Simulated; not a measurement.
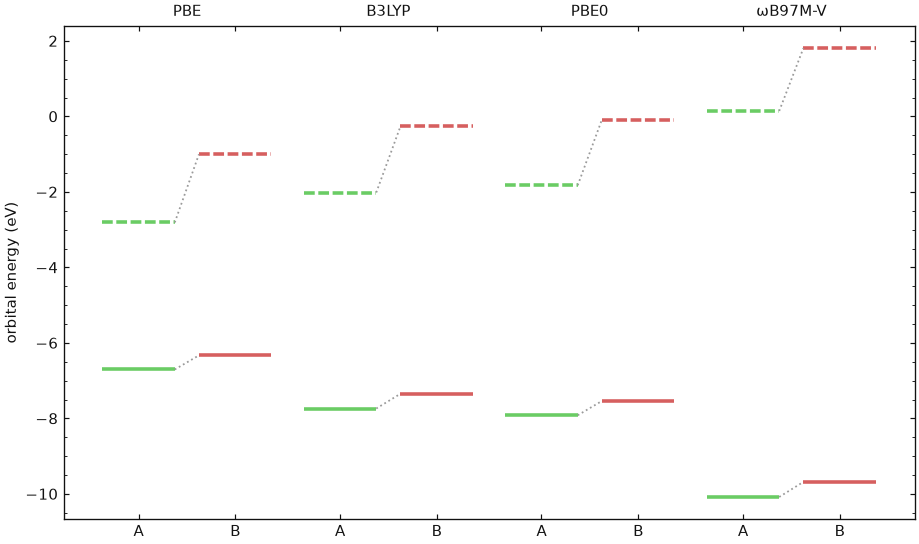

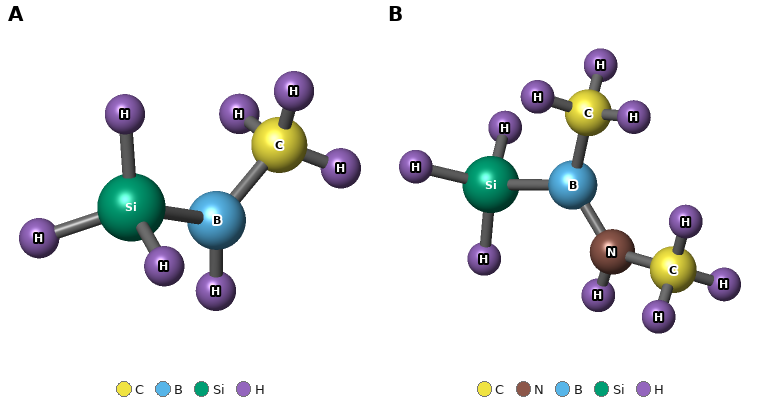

One change: A, CH₇BSi (SMILES CB[SiH3]), becomes B, C₂H₁₀BNSi (SMILES CNB(C)[SiH3]). H on B is replaced by CH₄N (bound through N). HOMO (solid) and LUMO (dashed) computed in def2-TZVPP at PBE0-D4/def2-TZVP geometries, both minima by their frequencies, gas phase. Empty levels above zero depend strongly on the basis.

**What does the change do to HOMO and LUMO?**

PBE: the HOMO rises by 0.37 eV, the LUMO rises by 1.81 eV, and the separation goes from 3.89 to 5.33 eV. B3LYP: the HOMO rises by 0.39 eV, the LUMO rises by 1.75 eV, and the separation goes from 5.72 to 7.08 eV. PBE0: the HOMO rises by 0.38 eV, the LUMO rises by 1.74 eV, and the separation goes from 6.09 to 7.45 eV. ωB97M-V: the HOMO rises by 0.40 eV, the LUMO rises by 1.67 eV, and the separation goes from 10.22 to 11.49 eV.

**Do the functionals agree on the effect?**

They agree on the direction for both levels; the HOMO shift lies between 0.37 and 0.40 eV and the LUMO shift between 1.67 and 1.81 eV, while the separations themselves differ by up to 6.3 eV between functionals.

Caveats: one conformer of each flexible molecule.
